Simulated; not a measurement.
# Na on the In site in InP: how the atoms around it move

Na on the In site in InP, a crystal with space group F4̄3m: charge state −2, in a supercell of 64 atoms whose total spin moment was set to 2 μB. The atoms were relaxed with PBE.

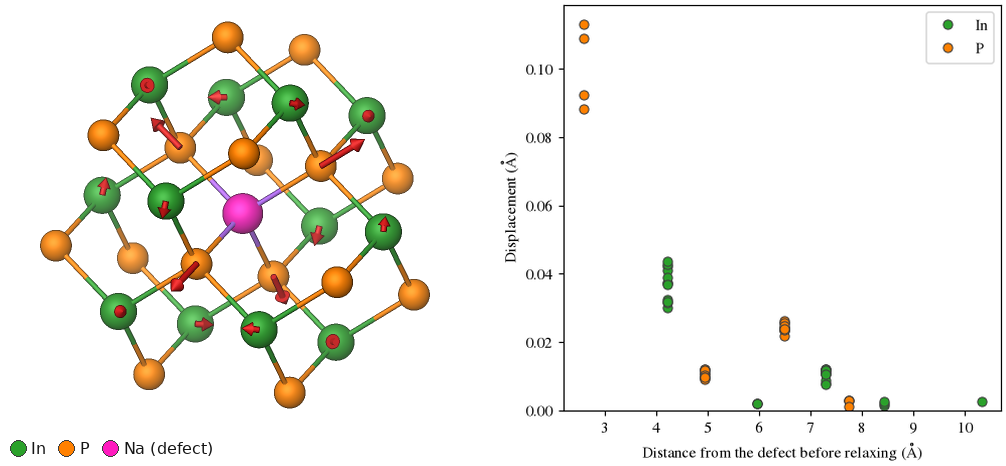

Left: the surroundings of the defect before relaxing, with arrows 13 times as long as the displacements. Right: how far each other atom moves.

The nearest neighbours of the Na atom are four P. Their distance from it grows from 2.58 to 2.68 Å on average. The largest displacement of another atom is 0.11 Å; beyond 6.0 Å, half the shortest distance between a defect and its periodic image, no atom moves by more than 0.03 Å.

Run time: 3.8 min on 4 threads of Arm Neoverse V1, shared host (relaxation of atoms, PBE, spin-polarised, NaIn31P32, 64 atoms, charge -2, k-mesh 1×1×1, cutoff 420 eV).
